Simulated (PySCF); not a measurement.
## Two runs on CH₇PSi

System: CH₇PSi, SMILES C[SiH2]P.
Method of run 1: TDDFT PBE0/6-31G*, vertical, gas phase, core orbitals frozen in the response (PySCF 2.14.0).

The geometry comes from this level: PBE0-D3(BJ)/def2-SVP. Text and figures count atoms from 1; the logs count them from 0 in places.

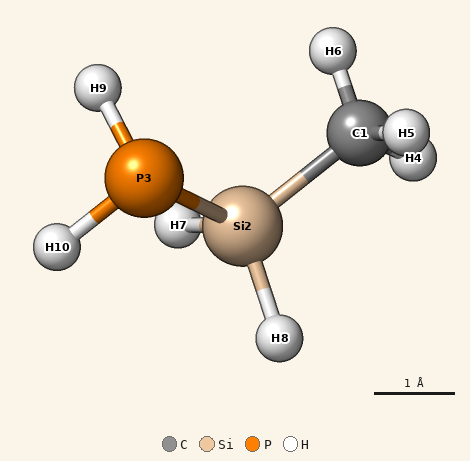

Fig. 1: The structure (ball-and-stick view, seen at a tilt; atoms are numbered from 1 in the order of the input).

### The input, run 1
```
{"job": {"kind": "uv", "xc": "PBE0", "basis": "6-31G*"}, "charge": 0, "multiplicity": 1}
C     -1.563039    -0.454418    -0.201553
Si    -0.054606     0.665652    -0.148343
P      1.622601    -0.422733     0.929086
H     -2.424422     0.068473    -0.644900
H     -1.839776    -0.776078     0.814040
H     -1.359918    -1.352439    -0.804820
H      0.341764     1.074005    -1.533108
H     -0.344139     1.906819     0.635147
H      1.916514    -1.265641    -0.187985
H      2.616815     0.541882     0.577617
```

The first line tells a small driver script what to run in PySCF; the rest is the geometry in Å.

Launched with:
```bash
OMP_NUM_THREADS=1 python <driver script> task.json out
```

Hardware: 1 CPU thread, shared host.

### Output (run 1)
```
coarse grid: 8680 points
cycle   1  E = -672.8344152408  dE = -1.499e-01  |g| = 2.996e-01  |ddm| = 2.549e+00
cycle   2  E = -672.8293153742  dE =  5.100e-03  |g| = 3.282e-01  |ddm| = 6.086e-01
cycle   3  E = -672.8595654997  dE = -3.025e-02  |g| = 1.871e-02  |ddm| = 3.181e-01
cycle   4  E = -672.8596637362  dE = -9.824e-05  |g| = 8.324e-03  |ddm| = 3.842e-02
cycle   5  E = -672.8596896422  dE = -2.591e-05  |g| = 1.349e-03  |ddm| = 1.524e-02
cycle   6  E = -672.8596904154  dE = -7.732e-07  |g| = 2.646e-04  |ddm| = 2.888e-03
final grid: 72664 points
cycle   7  E = -672.8179562830  dE = -6.442e-06  |g| = 4.923e-03  |ddm| = 1.542e-02
cycle   8  E = -672.8179537273  dE =  2.556e-06  |g| = 5.854e-03  |ddm| = 1.047e-02
cycle   9  E = -672.8179632760  dE = -9.549e-06  |g| = 1.972e-04  |ddm| = 5.522e-03
cycle  10  E = -672.8179632895  dE = -1.351e-08  |g| = 4.928e-05  |ddm| = 3.799e-04
cycle  11  E = -672.8179632903  dE = -8.019e-10  |g| = 1.138e-05  |ddm| = 8.309e-05
converged SCF energy = -672.8179632903

Static polarisability (au): isotropic 57.188, principal 47.994 53.762 69.809

Singlet excitations
state   eV       nm        f      main configurations
  1   6.7514    183.6   0.04064   H->L 0.58, H->L+1 0.39
  2   7.2716    170.5   0.27090   H->L+1 0.50, H->L 0.34
  3   7.5577    164.1   0.01144   H->L+2 0.92
  4   7.8189    158.6   0.03091   H->L+3 0.90
  5   8.3514    148.5   0.14812   H-1->L 0.80
  6   8.4807    146.2   0.01212   H-2->L 0.53, H-1->L+1 0.34
  7   8.6405    143.5   0.03408   H->L+4 0.35, H-2->L 0.28, H-1->L+1 0.19
  8   8.7905    141.0   0.03277   H->L+4 0.41, H-1->L+2 0.27, H-1->L+1 0.20
  9   9.0120    137.6   0.01438   H-3->L 0.66, H-1->L+3 0.11
 10   9.0874    136.4   0.13987   H-2->L+1 0.47, H-1->L+3 0.17, H-1->L+2 0.16

Triplet excitations (Tamm-Dancoff, eV): 5.6775 5.7997 6.9987 7.2120
```

Run 2 used a changed input.

### The two runs side by side

| quantity | run 1 | run 2 |
| --- | --- | --- |
| outcome | converged | converged |
| total energy (hartree) | −672.817963 | −672.864747 |
| HOMO (eV) | −7.30 | −7.39 |
| LUMO (eV) | 0.68 | −0.26 |
| dipole moment (D) | 1.22 | 1.01 |
| lowest excitation (eV) | 6.75 | 6.11 |
| SCF iterations | 11 | 12 |
| strongest computed line (eV) | 7.27 | 6.62 |
| basis functions | 64 | 140 |
| wall time (shared host) | 2.8 s | 7.2 s |

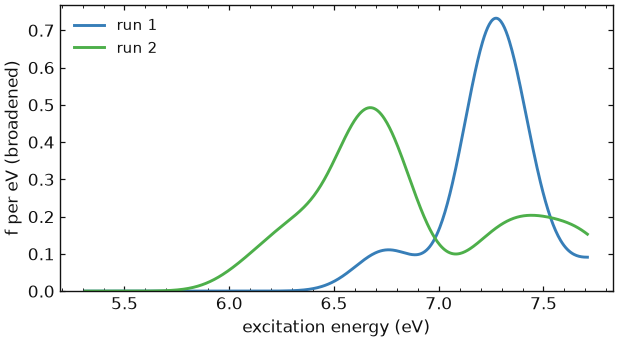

Fig. 2: Absorption of the two runs from their computed states, each broadened by a Gaussian of 0.35 eV full width; the range ends where the shorter list of states ends.

What was changed in the input?

The change (lines with − go, lines with + come):
```diff
-"basis": "6-31G*"
+"basis": "aug-cc-pVDZ"
```

The total energy of run 2 is 29.4 kcal/mol lower, which measures the change of settings and not a stability. The HOMO goes from −7.30 to −7.39 eV. The LUMO goes from 0.68 to −0.26 eV. The dipole moment goes from 1.22 to 1.01 D. The lowest excitation goes from 6.75 to 6.11 eV. The strongest computed line goes from 7.27 to 6.62 eV (the strongest in each run, whichever transition that is). Diffuse functions give room to the loosely bound empty orbitals, which lowers the LUMO. The SCF takes 12 iterations against 11. The basis functions go from 64 to 140.

### Output (run 2)
```
coarse grid: 8680 points
cycle   1  E = -672.8302975134  dE = -1.272e-01  |g| = 2.871e-01  |ddm| = 5.980e+00
cycle   2  E = -672.8244013216  dE =  5.896e-03  |g| = 3.198e-01  |ddm| = 1.191e+00
cycle   3  E = -672.8528383129  dE = -2.844e-02  |g| = 2.107e-02  |ddm| = 5.937e-01
cycle   4  E = -672.8529763805  dE = -1.381e-04  |g| = 8.439e-03  |ddm| = 7.929e-02
cycle   5  E = -672.8530026847  dE = -2.630e-05  |g| = 1.602e-03  |ddm| = 2.582e-02
cycle   6  E = -672.8530037559  dE = -1.071e-06  |g| = 4.007e-04  |ddm| = 5.278e-03
final grid: 72664 points
cycle   7  E = -672.8647402745  dE = -7.618e-06  |g| = 4.876e-03  |ddm| = 7.663e-02
cycle   8  E = -672.8647371429  dE =  3.132e-06  |g| = 5.929e-03  |ddm| = 2.091e-02
cycle   9  E = -672.8647468500  dE = -9.707e-06  |g| = 1.875e-04  |ddm| = 1.088e-02
cycle  10  E = -672.8647468623  dE = -1.223e-08  |g| = 5.374e-05  |ddm| = 6.488e-04
cycle  11  E = -672.8647468634  dE = -1.092e-09  |g| = 1.383e-05  |ddm| = 1.762e-04
cycle  12  E = -672.8647468634  dE = -7.640e-11  |g| = 2.604e-06  |ddm| = 4.048e-05
converged SCF energy = -672.8647468634

Static polarisability (au): isotropic 72.206, principal 62.580 68.378 85.661

Singlet excitations
state   eV       nm        f      main configurations
  1   6.1125    202.8   0.02228   H->L 0.84, H->L+1 0.13
  2   6.3315    195.8   0.05177   H->L+1 0.59, H->L+3 0.26
  3   6.6197    187.3   0.12389   H->L+3 0.66, H->L+1 0.23
  4   6.7907    182.6   0.08689   H->L+2 0.94
  5   7.2294    171.5   0.03095   H->L+4 0.92
  6   7.3773    168.1   0.02491   H->L+5 0.62, H->L+6 0.24
  7   7.4635    166.1   0.02478   H-1->L 0.90
  8   7.5323    164.6   0.00459   H->L+6 0.51, H->L+5 0.25, H->L+7 0.12
  9   7.5970    163.2   0.01055   H->L+7 0.47, H->L+8 0.26
 10   7.7096    160.8   0.03822   H-1->L+1 0.61, H->L+8 0.18

Triplet excitations (Tamm-Dancoff, eV): 5.4603 5.5914 5.9574 6.4967
```

Hardware used for the timed runs behind this: one thread of Arm Neoverse V2. The machines were shared with other jobs.
